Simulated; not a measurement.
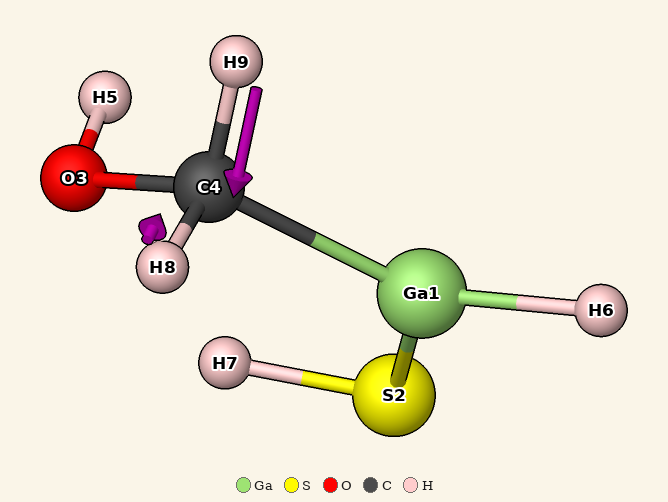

The arrows show one normal mode. Harmonic vibrations computed with RKS PBE0-D4/def2-TZVP at a stationary point of the same level.

What kind of motion is it?

Mostly C–H stretching.

Estimate its harmonic wavenumber.

3012 cm⁻¹; it is mode 19 of 21 counted from the lowest.

Cost: the PBE0-D4/def2-TZVP vibrational analysis behind this (9 atoms in its input) needed 2.2 min (wall time) on 4 threads (processor not recorded). The program was a development build.
